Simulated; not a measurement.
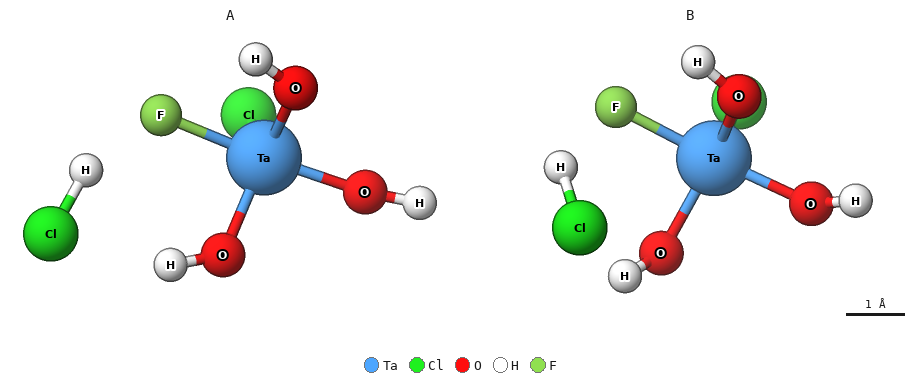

Two geometries of TaH4O3Cl2F, drawn at one scale. One is the start of a relaxation, the other its converged end. Style: ball-and-stick. Shown at a tilt.

Level of theory: RKS PBE/def2-SVP. Settings: no spin polarisation; force threshold 0.03 eV/Å; at most 50 steps.

Which of the two is the end point?

Answer. Structure A is the relaxed one. The run was meant to prepare an end point of a later path (reaction) calculation, from a guessed geometry; whether the relaxed structure still is that end point isn't judged here. A Cl atom moves most after the best rigid fit: 1.57 Å. Largest moves by element: Cl 1.57 Å, O 0.98 Å, H 0.95 Å, F 0.46 Å, Ta 0.32 Å. Near-neighbour distances that change, for instance: F–Ta 1.943 → 1.983 Å, O–Ta 1.901 → 1.878 Å, O–Ta 1.944 → 1.924 Å, Cl–Ta 2.321 → 2.339 Å. Among the angles between lasting bonds that change: Ta–O–H 141.6° → 169.9°, O–Ta–O 132.3° → 120.5°, O–Ta–F 163.0° → 173.7°. Among other motions, groups turn about O–Ta by about 55°. After 15 accepted moves (16 points after the start) the energy has fallen by 0.235 eV. The largest force component goes from 0.77 to 0.029 eV/Å. The line search rejected the trial step at point 10 of the run, counted from 0. Cost: 33 s on 4 threads of AMD EPYC 7B13 (Zen 3), with other jobs on the host, peak memory 0.24 GiB.
